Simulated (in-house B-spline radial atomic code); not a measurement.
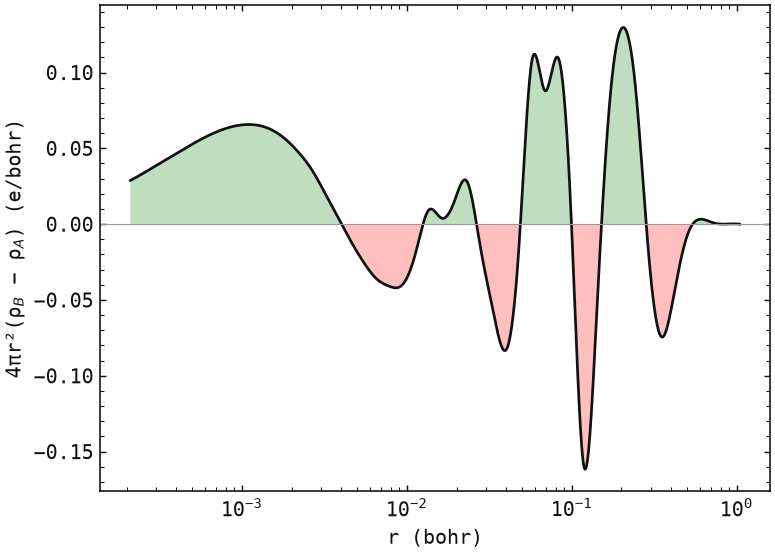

Am⁵⁴⁺ (Z = 95, 41 electrons) in [Kr] 4d5 (high spin) was computed by two methods: BP86; SCAN. Both runs are scalar-relativistic, spin-polarised and spherical. Computed with an in-house B-spline radial code.

The plot shows the radial density of run B less that of run A; on the logarithmic r axis, areas aren't charges.

A is SCAN and B is BP86.

Where does the charge move between the methods?

Answer. B holds 0.016 electrons more than A where the difference is positive (most at r = 0.20 bohr) and as many fewer where it is negative (most at r = 0.12 bohr), out of 41 electrons.

Timing: of two timed runs behind this, the shorter took 0.19 s of wall time and the longer 0.27 s, on one thread (processor not recorded).
